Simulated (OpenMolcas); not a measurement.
## Single-point calculation of BH

- system: BH (borane(1))
- method: HF/ANO-XS-MB, RHF, DKH2 (OpenMolcas 26.06)

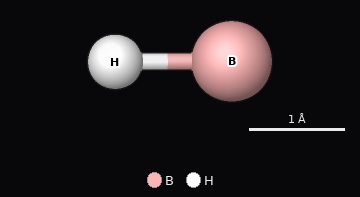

Figure 1. The structure (ball-and-stick view, seen on its broad side).

## The input
```
* BH Hartree-Fock
>>> EXPORT MOLCAS_PRINT=2

&GATEWAY
 Coord=struct.xyz
 Basis=ANO-XS-MB
 Group=NoSym

&SEWARD
 Relativistic=R02E00

&SCF
 PrOrbitals=1
```

## File struct.xyz
```
2

B      0.000000     0.000000     0.000000
H      0.000000     0.000000     1.232400
```

Run as:
```bash
export MOLCAS_MEM=1860
pymolcas step1.inp > step1.log
```

## What the program printed
```
--- Start Module: gateway ---

                                              &GATEWAY

                       available to each process: 1.9 GB of memory, 1 thread

++    Symmetry information:
      ---------------------

                    Character Table for C1

                             E
                    a        1  x, y, xy, Rz, z, xz, Ry, yz, Rx, I
--

++    Basis set information:
      ----------------------

      Basis set label: B.ANO-XS...2S1P.

      Electronic valence basis set:
      ------------------
      Associated Effective Charge   5.000000 au
      Associated Actual Charge      5.000000 au
      Nuclear Model: Finite nucleus - Gaussian distribution
        Gaussian exponent, Xi/bohr**(-2):  7.11787E+08

      Shell  nPrim  nBasis  Cartesian Spherical Contaminant
         s       8       2        X
         p       4       1        X

      Basis set label: H.ANO-XS...1S.

      Electronic valence basis set:
      ------------------
      Associated Effective Charge   1.000000 au
      Associated Actual Charge      1.000000 au
      Nuclear Model: Finite nucleus - Gaussian distribution
        Gaussian exponent, Xi/bohr**(-2):  2.12482E+09

      Shell  nPrim  nBasis  Cartesian Spherical Contaminant
         s       4       1        X
--

++    Molecular structure info:
      -------------------------

                    ************************************************
                    **** Cartesian Coordinates / bohr, angstrom ****
                    ************************************************

     Center  Label                x              y              z                     x              y              z
        1      B1               0.000000       0.000000       0.000000              0.000000       0.000000       0.000000
        2      H2               0.000000       0.000000       2.328898              0.000000       0.000000       1.232400
--

            Nuclear Potential Energy              2.14693773 au

--- Stop Module: gateway /rc=_RC_ALL_IS_WELL_ ---

--- Start Module: seward ---

                                              &SEWARD

                       available to each process: 1.9 GB of memory, 1 thread

               SEWARD will generate:
                  Multipole Moment integrals up to order  2
                  Kinetic Energy integrals
                  Nuclear Attraction integrals (finite nuclei - Gaussian type)
                  One-Electron Hamiltonian integrals
                  Velocity integrals
                  Relativistic Douglas-Kroll-Hess integrals:
                    - Parametrization         : EXP
                    - DKH order of Hamiltonian: 2
                    - DKH order of Properties : 0
                         - multipole moment operators
                         - electric potential operators
                         - contact operators
                  Orbital angular momentum around (  0.0000   0.0000   0.1953 )
                  Velocity quadrupole around (  0.0000   0.0000   0.1953 )
                  Two-Electron Repulsion integrals

                   Integrals are discarded if absolute value <: 1.00E-14
                   Integral cutoff threshold is set to       <: 1.00E-16

            Nuclear Potential Energy              2.14693773 au

      Basis set specifications :
      Symmetry species         a
      Basis functions            6

--- Stop Module: seward /rc=_RC_ALL_IS_WELL_ ---

--- Start Module: scf ---

                                                &SCF

                       available to each process: 1.9 GB of memory, 1 thread

++    Input section:
      --------------

      Header of the integral files:

      Cartesian coordinates in angstrom:
      -----------------------------------------------------
      No.  Label        X            Y            Z
      -----------------------------------------------------
       1   B1         0.00000000   0.00000000   0.00000000
       2   H2         0.00000000   0.00000000   1.23240000
      -----------------------------------------------------
      Nuclear repulsion energy =    2.14693773
--

++    Orbital specifications:
      -----------------------

      Symmetry species               1
                                     a
      Frozen orbitals                0
      Occupied orbitals              3
      Secondary orbitals             3
      Deleted orbitals               0
      Total number of orbitals       6
      Number of basis functions      6
--

      Molecular charge                           0.000

++    Optimization specifications:
      ----------------------------

      SCF Algorithm: Conventional
      Minimized density differences are used
      Number of density matrices in core                 5
      Maximum number of NDDO SCF iterations            400
      Maximum number of HF SCF iterations              400
      Threshold for SCF energy change             1.00E-09
      Threshold for density matrix                1.00E-04
      Threshold for Fock matrix                   1.50E-04
      Threshold for linear dependence             1.00E-09
      Threshold at which DIIS is turned on        1.50E-01
      Maximum depth in the DIIS procedure                5
      Maximum depth in the BFGS Hessian update          30
      Threshold at which QNR/C2DIIS is turned on  7.50E-02
      Threshold for Norm(delta) (QNR/C2DIIS)      1.00E-03
      All orbitals punched on: SCFORB
--

      Input vectors read from INPORB
      Orbital file label: *Guess orbitals

++ Convergence information
                                   SCF        iterations: Energy and convergence statistics

Iter     Tot. SCF        One-elec.       Two-elec.     Energy      Max Dij or  Max Fij      DNorm      TNorm      AccCon     Time
         Energy          Energy          Energy        Change      Delta Norm                                                in Sec.
   1   -25.084169567   -36.894421791     9.663314500   0.00E+00    7.78E-02*   4.29E-02*    3.40E+00   7.72E+00   None         0.
   2   -25.090102838   -36.949014613     9.711974049  -5.93E-03*   1.97E-02*   1.01E-02*    3.13E-01   7.74E+00   EDIIS        0.
   3   -25.090542921   -36.959557969     9.722077322  -4.40E-04*   9.87E-04*   3.75E-03*    2.37E-02   7.74E+00   c2DIIS       0.
   4   -25.090584389   -36.963104692     9.725582577  -4.15E-05*   7.69E-05    6.34E-05     3.40E-04   7.74E+00   QNRc2DIIS    0.
   5   -25.090584402   -36.963063370     9.725541243  -1.30E-08*   2.19E-05    1.41E-05     8.02E-05   7.74E+00   QNRc2DIIS    0.
   6   -25.090584403   -36.963061428     9.725539300  -6.71E-10    2.19E-06    1.80E-06     1.55E-06   7.74E+00   QNRc2DIIS    0.

       Convergence after   6 Iterations
--

 *****************************************************************************************************************************
 *                                             SCF/KS-DFT Program, Final results                                             *
 *                                                       Final Results                                                       *
 *****************************************************************************************************************************

::    Total SCF energy                                -25.0905844030
      One-electron energy                             -36.9630614282
      Two-electron energy                               9.7255392998
      Nuclear repulsion energy                          2.1469377253
      Kinetic energy (interpolated)                    25.0533243107
      Virial theorem                                    1.0014872315
      Total spin, S(S+1)                                0.0000000000
      Total spin, S                                     0.0000000000
      Max non-diagonal density matrix element           0.0000040177
      Max non-diagonal Fock matrix element              0.0000005120

      All orbitals with orbital energies smaller than  E(LUMO)+0.5 are printed

++    Molecular orbitals:
      -------------------

      Title: SCF orbitals

      Molecular orbitals for symmetry species 1: a

          Orbital            1         2         3         4         5         6
          Energy           -7.7370   -0.6636   -0.3553    0.0610    0.0610    0.4861
          Occ. No.          2.0000    2.0000    2.0000    0.0000    0.0000    0.0000

        1 B1     1s         1.0001   -0.0380   -0.0322    0.0000    0.0000   -0.1145
        2 B1     2s         0.0007    0.5833   -0.7418    0.0000    0.0000   -0.9162
        3 B1     2px        0.0000    0.0000    0.0000   -0.2788    0.9604    0.0000
        4 B1     2py        0.0000    0.0000    0.0000    0.9604    0.2788    0.0000
        5 B1     2pz        0.0028    0.2028    0.5970   -0.0000   -0.0000   -1.1672
        6 H2     1s        -0.0012    0.4690    0.3868   -0.0000   -0.0000    1.4615
--

++    Molecular charges:
      ------------------

      Mulliken charges per centre and basis function type
      ---------------------------------------------------

                B1      H2
      1s       2.0003  1.0788
      2s       1.7667  0.0000
      2px      0.0000  0.0000
      2pz      1.1542  0.0000
      2py      0.0000  0.0000
      Total    4.9212  1.0788

      N-E      0.0788 -0.0788

      Total electronic charge=    6.000000

      Total            charge=   -0.000000
--

++    Static properties:
      ------------------

      LoProp Charges per center

                   B1       H2
      Nuclear      5.0000   1.0000
      Electronic  -4.9400  -1.0600

      Total        0.0600  -0.0600
--

++    Natural Bond Order analysis
      ---------------------------
      Based on LoProp computed density
      -------------------------------------------------------------------------------------
      Atom A       Atom B       Bond Order
        B1           H2             0.747
      -------------------------------------------------------------------------------------
      NBO located      1.494 electrons involved in    1 bonds.
      NBO located      0.999 non-bonded electrons on atom B1
      The remaining    0.846 electrons are to be considered as diffuse
--

++    Molecular properties:
      ---------------------

      Charge (e):
                      =   -0.0000
      Dipole Moment (debye):
      Origin of the operator (angstrom)=    0.0000    0.0000    0.1034
                   X=  1.3977E-13               Y=  7.9980E-14               Z=  1.1982E+00           Total=  1.1982E+00
      Quadrupole Moment (debye*angstrom):
      Origin of the operator (angstrom)=    0.0000    0.0000    0.1034
                  XX= -6.8672E+00              XY= -8.7649E-27              XZ= -2.2568E-13              YY= -6.8672E+00
                  YZ= -2.2578E-13              ZZ= -1.1864E+01
      In traceless form (debye*angstrom)
                  XX=  2.4986E+00              XY= -1.3147E-26              XZ= -3.3853E-13              YY=  2.4986E+00
                  YZ= -3.3867E-13              ZZ= -4.9973E+00
--

--- Stop Module: scf /rc=_RC_ALL_IS_WELL_ ---

.##################.
.# Happy landing! #.
.##################.

    Timing: Wall=1.02 User=0.68 System=0.33
```

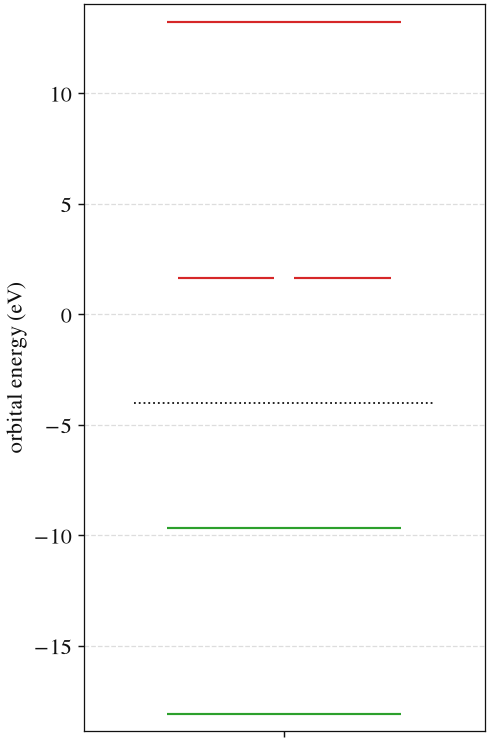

Figure 2. Orbital energies near the frontier; the dotted line parts filled from empty levels, and levels within 0.02 eV of each other stand side by side. Highest filled −9.67 eV, lowest empty 1.66 eV, 11.33 eV apart.

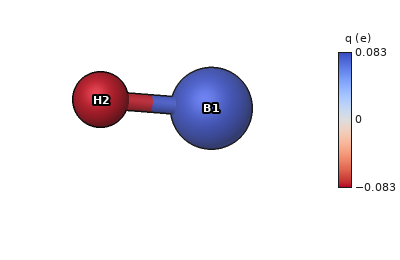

Figure 3. Mulliken charges, as the colour of each atom (ball-and-stick view, seen at a tilt; atoms are numbered from 1 in the order of the input). By element: B +0.08 and H −0.08 e.

## Key numbers

```tsv
quantity	value
outcome	converged
total energy	−25.090584 hartree
basis functions	6
HOMO	−9.67 eV
LUMO	1.66 eV
dipole moment	1.20 debye
hardware	1 thread of Intel Xeon (Granite Rapids), 64 GiB of memory available, shared host
wall time	1.2 s
peak memory	0.37 GiB
```
